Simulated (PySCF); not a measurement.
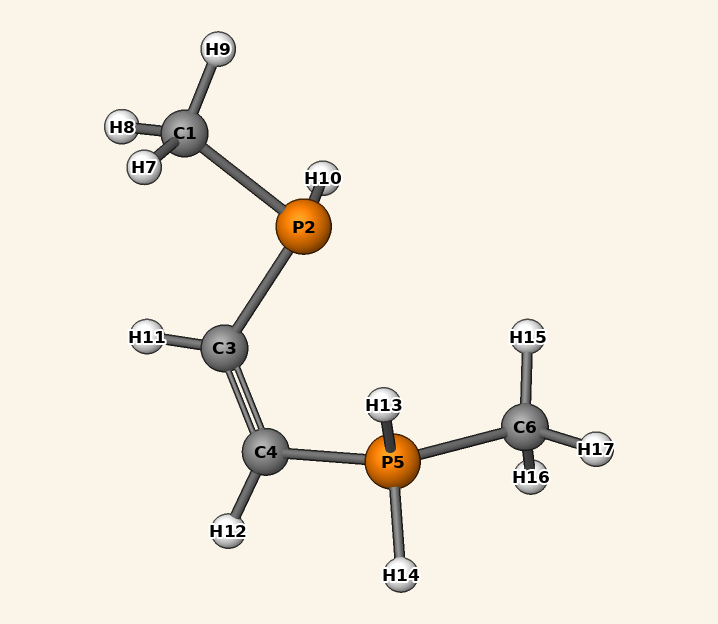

The questions are on isotropic NMR shieldings of the H atoms. The species has charge +1 and is a spin singlet. The geometry was computed by an optimisation with GFN2-xTB. No frequency run is at hand to confirm it as a minimum. Level of theory: GIAO PBE0/pcSseg-1 NMR shielding, non-relativistic, gas phase (PySCF 2.14.0).

Give the isotropic NMR shieldings of the H atoms atom by atom.

```tsv
atom	σ (ppm)
H7	30.20
H8	29.54
H9	29.99
H10	27.19
H11	22.93
H12	25.09
H13	24.77
H14	25.91
H15	28.97
H16	29.43
H17	29.48
```

The geometry is semi-empirical. Around P such bond lengths and angles can be off by a tenth of an ångström or more and by several degrees, and values that hang on the shape move with them.

The PBE0/pcSseg-1 NMR shielding run behind this (17 atoms in its input) took 81 s of wall time on one thread (processor not recorded).
